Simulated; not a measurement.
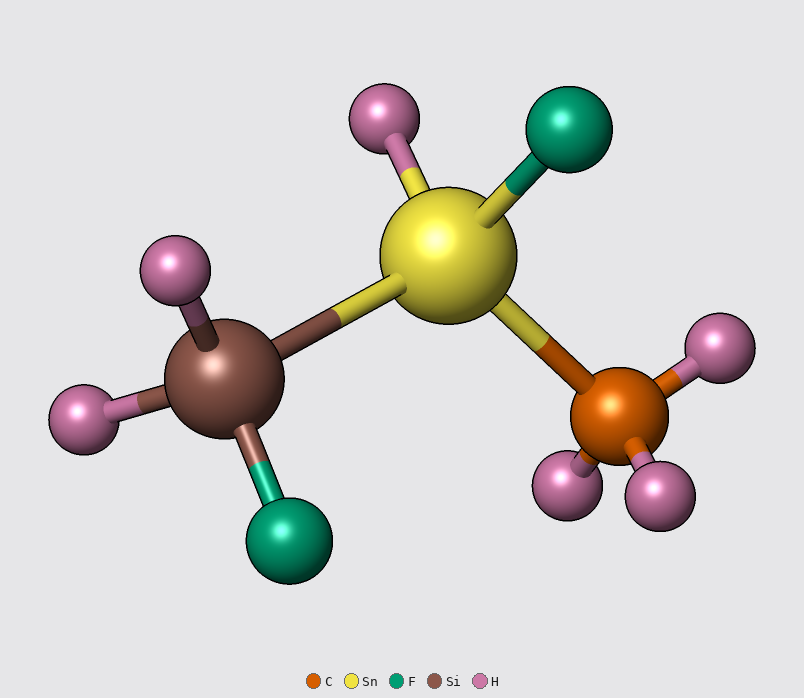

(Drawn from a calculation with the program.)

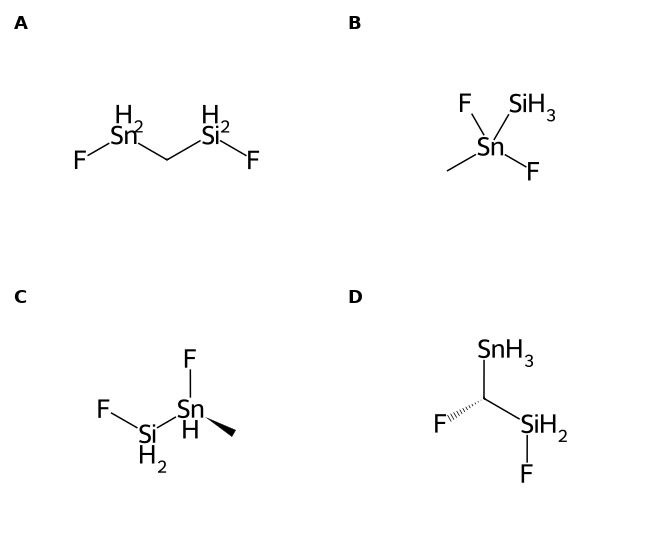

Question: Which structural formula matches the 3D model?

Answer: C, `[CH3][Sn@H]([F])[SiH2]F`.

Time and hardware: 4 timed runs behind this took 12 to 24 s of wall time each, on 2 threads of AMD EPYC 7R13, plus one NVIDIA H100 GPU for 3 of the runs. Shared hosts and GPUs; development build.
